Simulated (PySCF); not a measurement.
# C2H7PSeSi: runs on many settings, part 2 of 2

PySCF 2.14.0. Atoms count from 0.

## (4) Spin-spin couplings: PBE0/def2-TZVP

Job settings and geometry (Å):

```
{"job": {"kind": "j", "xc": "PBE0", "basis": "def2-TZVP"}, "charge": 0, "multiplicity": 1}
Si    -1.784324     0.242529    -0.112214
C     -0.014478    -0.274910    -0.538433
C      0.857255    -0.919310     0.554456
P      1.429447     0.702955    -0.022954
Se     3.156369     1.079773    -1.127951
H     -2.288419     1.075204    -1.200390
H     -1.740864     0.986137     1.149980
H     -2.564047    -0.983184     0.058339
H      0.124929    -0.719905    -1.520322
H      0.421451    -1.009931     1.540533
H      1.448418    -1.780105     0.263824
H      0.955462     1.600061     0.929104
```

With the program's defaults for keys left out, this is: PBE0/def2-TZVP indirect spin-spin coupling, non-relativistic, gas phase.

The program printed:

```text
coarse grid: 47824 points
cycle   1  E = -3112.1815866269  dE = -3.221e-01  |g| = 4.187e-01  |ddm| = 2.770e+00
cycle   2  E = -3112.1613005294  dE =  2.029e-02  |g| = 4.496e-01  |ddm| = 1.029e+00
cycle   3  E = -3112.2169107169  dE = -5.561e-02  |g| = 1.412e-01  |ddm| = 6.655e-01
cycle   4  E = -3112.2213542143  dE = -4.443e-03  |g| = 2.284e-02  |ddm| = 1.261e-01
cycle   5  E = -3112.2214181659  dE = -6.395e-05  |g| = 1.591e-02  |ddm| = 3.302e-02
cycle   6  E = -3112.2214942731  dE = -7.611e-05  |g| = 2.805e-03  |ddm| = 1.655e-02
cycle   7  E = -3112.2214966860  dE = -2.413e-06  |g| = 6.622e-04  |ddm| = 4.121e-03
final grid: 96952 points
cycle   8  E = -3112.2215622598  dE = -5.359e-08  |g| = 7.873e-04  |ddm| = 3.246e-03
cycle   9  E = -3112.2215621652  dE =  9.466e-08  |g| = 1.001e-03  |ddm| = 1.595e-03
cycle  10  E = -3112.2215623965  dE = -2.313e-07  |g| = 1.128e-04  |ddm| = 8.685e-04
cycle  11  E = -3112.2215623996  dE = -3.184e-09  |g| = 1.079e-05  |ddm| = 9.500e-05
cycle  12  E = -3112.2215623997  dE = -1.728e-11  |g| = 8.699e-06  |ddm| = 1.872e-05
converged SCF energy = -3112.2215623997

Indirect spin-spin couplings (Hz)
  i      j    bonds     total        FC       PSO       DSO        SD
  0 Si   1 C    1    -45.762   -46.055     1.731    -0.116    -1.321
  0 Si   2 C    2      2.507     2.262     0.221    -0.005     0.030
  0 Si   3 P    2      9.991     8.876     0.887    -0.019     0.247
  0 Si   5 H    1   -168.761  -169.025     0.776    -0.188    -0.324
  0 Si   6 H    1   -161.375  -161.574     0.693    -0.217    -0.277
  0 Si   7 H    1   -164.401  -164.665     0.758    -0.188    -0.306
  0 Si   8 H    2      2.457     2.326     0.154     0.100    -0.124
  0 Si   9 H    3     -8.713    -8.757     0.064    -0.077     0.057
  0 Si  10 H    3     -4.072    -4.118    -0.167     0.219    -0.006
  0 Si  11 H    3     -3.016    -3.047     0.085    -0.115     0.061
  1 C    2 C    1      8.004     8.113    -0.377     0.269         -
  1 C    3 P    1    -14.733   -11.028    -2.634     0.325    -1.397
  1 C    5 H    2      5.159     5.243    -0.043    -0.040         -
  1 C    6 H    2      2.015     2.052     0.012    -0.050         -
  1 C    7 H    2      4.415     4.461    -0.008    -0.038         -
  1 C    8 H    1    148.491   146.451     0.847     1.193         -
  1 C    9 H    2     -1.065    -1.344     0.345    -0.066         -
  1 C   10 H    2     -3.125    -3.365     0.312    -0.073         -
  1 C   11 H    2      6.898     6.732     0.248    -0.081         -
  2 C    3 P    1     -1.562     2.064    -2.753     0.291    -1.164
  2 C    5 H    3      6.227     6.395     0.184    -0.352         -
  2 C    6 H    3      0.472     0.375     0.030     0.068         -
  2 C    7 H    3      1.476     1.463     0.006     0.008         -
  2 C    8 H    2     -2.602    -2.868     0.306    -0.039         -
  2 C    9 H    1    152.240   150.425     0.838     0.977         -
  2 C   10 H    1    158.021   156.317     0.732     0.972         -
  2 C   11 H    2      4.170     4.076     0.210    -0.116         -
  3 P    5 H    3      0.054    -0.009     0.029    -0.046     0.081
  3 P    6 H    3      8.415     8.046     0.369     0.262    -0.262
  3 P    7 H    3     24.478    24.733     0.212    -0.376    -0.090
  3 P    8 H    2    -12.979   -13.435     0.795     0.106    -0.444
  3 P    9 H    2     -6.340    -6.413     0.765    -0.128    -0.564
  3 P   10 H    2     -8.544    -8.839     0.602    -0.054    -0.253
  3 P   11 H    1    420.304   417.871     0.999     1.243     0.191
  5 H    6 H    2      1.952     2.931     1.159    -2.138         -
  5 H    7 H    2      3.876     4.941     1.262    -2.326         -
  5 H    8 H    3      0.718     0.614     0.143    -0.039         -
  5 H    9 H    4     -0.305     0.282     0.911    -1.498         -
  5 H   10 H    4      0.864     1.251     0.989    -1.376         -
  5 H   11 H    4      0.380     0.372     0.144    -0.135         -
  6 H    7 H    2      2.362     3.291     1.107    -2.037         -
  6 H    8 H    3      6.846     7.543     1.434    -2.131         -
  6 H    9 H    4      0.156    -0.300    -0.732     1.187         -
  6 H   10 H    4     -0.615    -0.402     0.984    -1.197         -
  6 H   11 H    4      0.448    -0.465    -1.154     2.068         -
  7 H    8 H    3      0.447     0.486     0.377    -0.416         -
  7 H    9 H    4      0.363     0.192    -0.233     0.404         -
  7 H   10 H    4     -0.371    -0.355     0.447    -0.462         -
  7 H   11 H    4     -0.605    -0.259     0.641    -0.988         -
  8 H    9 H    3      9.048     9.275     2.015    -2.242         -
  8 H   10 H    3     11.694    11.131     0.044     0.519         -
  8 H   11 H    3      2.090     2.734     1.791    -2.435         -
  9 H   10 H    2     -8.979    -9.131     2.565    -2.413         -
  9 H   11 H    3      3.008     2.541    -0.131     0.598         -
 10 H   11 H    3      0.628     1.246     1.741    -2.359         -
```

Run time: 56 s. Hardware: 1 thread of Arm Neoverse V1, shared host; peak memory 0.88 GiB.

This basis has no tight s functions, so the Fermi-contact terms are rough.

This run: J(P3,H11) 420.3 Hz, J(Si0,H5) -164.8 Hz, J(C2,H10) 158.0 Hz (means over like pairs).

## (5) Excited states and response: OPBE/def2-SVPD in acetone

The job, as its differences from that of step 4:

```diff
@@ -1,2 +1,2 @@
-{"job": {"kind": "j", "xc": "PBE0", "basis": "def2-TZVP"}, "charge": 0, "multiplicity": 1}
+{"job": {"kind": "uv", "xc": "OPBE", "basis": "def2-SVPD", "solvent": "acetone", "nstates": 1, "ntriplets": 5, "tda": false, "scf": {"guess": "huckel"}}, "charge": 0, "multiplicity": 1}
 Si    -1.784324     0.242529    -0.112214
```

Level: TDDFT OPBE/def2-SVPD, vertical, IEF-PCM acetone (non-equilibrium linear response), core orbitals frozen in the response.

The program printed:

```text
final grid: 96952 points
cycle   1  E = -3106.7651850811  dE =  4.138e+00  |g| = 4.269e+00  |ddm| = 1.075e+01
cycle   2  E = -3079.9997686890  dE =  2.677e+01  |g| = 7.065e+00  |ddm| = 2.326e+01
cycle   3  E = -3112.1230758644  dE = -3.212e+01  |g| = 1.474e+00  |ddm| = 2.215e+01
cycle   4  E = -3112.4074261751  dE = -2.844e-01  |g| = 1.256e+00  |ddm| = 5.384e+00
cycle   5  E = -3112.8480392763  dE = -4.406e-01  |g| = 2.494e-01  |ddm| = 2.538e+00
cycle   6  E = -3112.8584697170  dE = -1.043e-02  |g| = 2.100e-01  |ddm| = 7.519e-01
cycle   7  E = -3112.8704936900  dE = -1.202e-02  |g| = 4.065e-02  |ddm| = 3.771e-01
cycle   8  E = -3112.8710557597  dE = -5.621e-04  |g| = 1.079e-02  |ddm| = 1.063e-01
cycle   9  E = -3112.8710898535  dE = -3.409e-05  |g| = 2.949e-03  |ddm| = 2.156e-02
cycle  10  E = -3112.8710925612  dE = -2.708e-06  |g| = 1.540e-03  |ddm| = 7.807e-03
cycle  11  E = -3112.8710931517  dE = -5.905e-07  |g| = 2.631e-04  |ddm| = 2.665e-03
cycle  12  E = -3112.8710931736  dE = -2.183e-08  |g| = 5.935e-05  |ddm| = 6.684e-04
cycle  13  E = -3112.8710931746  dE = -1.075e-09  |g| = 6.904e-06  |ddm| = 2.132e-04
cycle  14  E = -3112.8710931747  dE = -2.774e-11  |g| = 2.759e-06  |ddm| = 2.892e-05
converged SCF energy = -3112.8710931747

Static polarisability (au): isotropic 158.052, principal 128.894 133.887 211.375

Singlet excitations
state   eV       nm        f      main configurations
  1   4.2888    289.1   0.02528   H->L 0.98

Triplet excitations (Tamm-Dancoff, eV): 3.8332 4.1303 4.3038 4.7824 5.0140
```

It took 19 s on 1 thread of Arm Neoverse V1, shared host; peak memory 0.82 GiB.

Frontier orbitals and where they lie:

| orbital | eV | atoms |
| --- | --- | --- |
| HOMO−3 | -7.96 | C1 20 %, Si0 18 %, P3 14 % |
| HOMO−2 | -7.84 | P3 23 %, C1 20 %, C2 18 % |
| HOMO−1 | -5.74 | Se4 76 %, P3 15 % |
| HOMO | -5.41 | Se4 67 %, P3 14 %, C2 8 % |
| LUMO | -1.30 | Se4 48 %, P3 23 %, C1 10 % |
| LUMO+1 | -0.78 | P3 34 %, Se4 22 %, C2 14 % |
| LUMO+2 | -0.33 | Si0 20 %, P3 18 %, Se4 17 % |

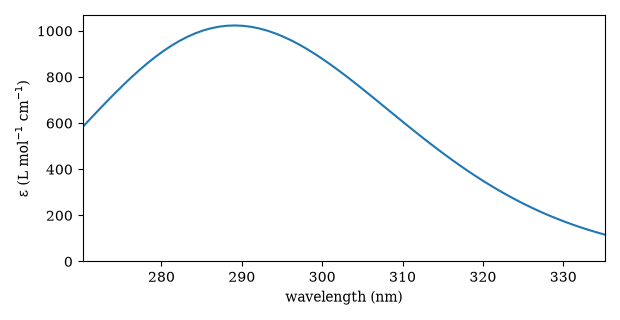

Absorption spectrum: each of the 1 states is a Gaussian band of 0.4 eV half-width at 1/e. Beyond the last state computed it falls off for lack of states.

Ground-state properties from the same run:

| property | computed |
| --- | --- |
| dipole moment (D) | 5.79 |
| polarisability (Å³) | 23.42 |
| HOMO–LUMO gap (eV) | 4.11 |
| −ε(HOMO) (eV) | 5.41 |

## (6) Nuclear shieldings: B97-2/pcSseg-1

The job, as its differences from that of step 5:

```diff
@@ -1,2 +1,2 @@
-{"job": {"kind": "uv", "xc": "OPBE", "basis": "def2-SVPD", "solvent": "acetone", "nstates": 1, "ntriplets": 5, "tda": false, "scf": {"guess": "huckel"}}, "charge": 0, "multiplicity": 1}
+{"job": {"kind": "nmr", "xc": "B97-2", "basis": "pcSseg-1", "pop": false}, "charge": 0, "multiplicity": 1}
 Si    -1.784324     0.242529    -0.112214
```

With the program's defaults for keys left out, this is: GIAO B97-2/pcSseg-1 NMR shielding, non-relativistic, gas phase.

The program printed:

```text
coarse grid: 47824 points
cycle   1  E = -3113.1047160216  dE = -4.476e-01  |g| = 6.308e-01  |ddm| = 3.387e+00
cycle   2  E = -3113.0772326639  dE =  2.748e-02  |g| = 4.820e-01  |ddm| = 1.351e+00
cycle   3  E = -3113.1298651675  dE = -5.263e-02  |g| = 2.572e-01  |ddm| = 1.135e+00
cycle   4  E = -3113.1480560430  dE = -1.819e-02  |g| = 4.321e-02  |ddm| = 3.756e-01
cycle   5  E = -3113.1482686515  dE = -2.126e-04  |g| = 2.034e-02  |ddm| = 6.314e-02
cycle   6  E = -3113.1483976126  dE = -1.290e-04  |g| = 2.956e-03  |ddm| = 3.495e-02
cycle   7  E = -3113.1484005434  dE = -2.931e-06  |g| = 1.110e-03  |ddm| = 6.901e-03
final grid: 96952 points
cycle   8  E = -3113.1484274506  dE =  1.828e-08  |g| = 1.278e-03  |ddm| = 3.426e-03
cycle   9  E = -3113.1484272590  dE =  1.916e-07  |g| = 1.580e-03  |ddm| = 3.598e-03
cycle  10  E = -3113.1484278009  dE = -5.419e-07  |g| = 2.122e-04  |ddm| = 2.052e-03
cycle  11  E = -3113.1484278134  dE = -1.248e-08  |g| = 2.512e-05  |ddm| = 2.704e-04
cycle  12  E = -3113.1484278136  dE = -2.065e-10  |g| = 6.393e-06  |ddm| = 4.733e-05
converged SCF energy = -3113.1484278136

GIAO shielding tensors (ppm)
atom      isotropic    diamagn.    paramagn.     s11        s22        s33       span
  0 Si     417.161     880.036    -462.875    387.046    401.598    462.839     75.792
  1 C      176.930     260.977     -84.047    138.549    186.617    205.624     67.075
  2 C      169.506     256.612     -87.106    138.413    168.520    201.586     63.173
  3 P      447.592     965.220    -517.628    264.642    321.748    756.385    491.743
  4 Se    2310.723    3000.896    -690.173   1865.159   2089.946   2977.064   1111.905
  5 H       27.525      28.833      -1.308     23.671     25.567     33.337      9.666
  6 H       28.552      29.717      -1.165     24.574     27.610     33.471      8.897
  7 H       27.682      29.007      -1.325     23.811     25.426     33.808      9.996
  8 H       31.030      32.619      -1.589     25.320     29.054     38.715     13.394
  9 H       30.723      32.220      -1.496     25.044     27.511     39.615     14.570
 10 H       30.300      30.922      -0.622     25.514     27.265     38.122     12.608
 11 H       26.675      29.063      -2.388     18.012     24.126     37.887     19.875
```

Wall time 16 s (1 thread of Arm Neoverse V1, shared host); peak memory 0.72 GiB.

Key values: δ C2 16.7, C1 9.3, Si0 -62.7, P3 158.5, H11 5.15, H5 3.90 ppm (means over like atoms).

## (7) Run by run: spin-spin couplings

Couplings (Hz), each a mean over the pairs like the one named, with basis size and wall time:

| run | P3–H11 | Si0–H5 | C2–H10 | C2–H9 | C1–H8 | Si0–C1 | C1–C2 | functions | time |
| --- | --- | --- | --- | --- | --- | --- | --- | --- | --- |
| PBE0/pcSseg-0 | 619.9 | -268.7 | 178.2 | 170.6 | 170.6 | -90.6 | 32.3 | 83 | 11 s |
| PBE0/def2-TZVP | 420.3 | -164.8 | 158.0 | 152.2 | 148.5 | -45.8 | 8.0 | 226 | 56 s |

## (8) Comparing the runs: NMR shifts

Shifts (ppm) of some atoms, chosen among heavy atoms and hydrogens apart, with basis size and wall time:

| run | C2 | C1 | H11 | H9 | Si0 | P3 | Se4 | functions | time |
| --- | --- | --- | --- | --- | --- | --- | --- | --- | --- |
| PBE0/6-31G | 16.1 | 8.6 | 3.66 | 1.58 | -39.9 | 102.0 | -338 | 85 | 15 s |
| B97-2/pcSseg-1 | 16.7 | 9.3 | 5.15 | 1.10 | -62.7 | 158.5 | -584 | 158 | 16 s |

## (9) Summary of results

The summary covers parts 1 to 2.

| quantity | value |
| --- | --- |
| largest coupling of the table (PBE0/pcSseg-0) | 1J(P,H) P3–H11, 619.9 Hz |
| 13C shifts against TMS (PBE0/6-31G) | 16.1, 8.6 ppm |
| 1H shifts against TMS (PBE0/6-31G, means over atoms taken as alike) | 3.75, 3.66, 1.58, 1.40, 0.44 ppm |
| 29Si shifts against TMS (PBE0/6-31G) | -39.9 ppm |
| 31P shifts against PH3 (PBE0/6-31G) | 102.0 ppm |
| 77Se shifts against Me2Se (PBE0/6-31G) | -338 ppm |
| lowest singlet (OPBE/def2-SVPD) | 4.29 eV (289 nm), f = 0.025 |
| lowest triplet | 3.83 eV |
| range of J(P3,H11), mean over like pairs | 420.3 to 619.9 Hz |
| range of the shift of Se4 | -584 to -338 ppm |

**Reading.** Single values in the summary come from the first sound run of each kind (PBE0/pcSseg-0; PBE0/6-31G; OPBE/def2-SVPD), which need not be the best level. Of the pairs tabulated at PBE0/pcSseg-0, P3–H11 couples most strongly (619.9 Hz; Fermi contact 616.6 Hz). Couplings across rotatable bonds belong to this one conformer; where others are populated, the observed values are averages. At PBE0/6-31G: The widest tensor belongs to Se4: span 932 ppm, with a paramagnetic part of -683 ppm. The lowest singlet, at 4.29 eV, is HOMO→LUMO 0.98 and is weak. The lowest triplet lies 0.46 eV below the lowest singlet (triplets in Tamm-Dancoff, singlets in full TDDFT). The coupling P3–H11, as a mean over pairs of its kind, runs from 420.3 Hz (PBE0/def2-TZVP) to 619.9 Hz (PBE0/pcSseg-0). In ppm, Se4 moves most: its shift spreads over 246 ppm, from -584 (B97-2/pcSseg-1) to -338 (PBE0/6-31G). Most of that comes from the computed reference, not from the atom's own shielding. Spin-orbit coupling is left out, which matters for shieldings and couplings at and beside the heavy atoms. Couplings from bases without tight functions are rough.
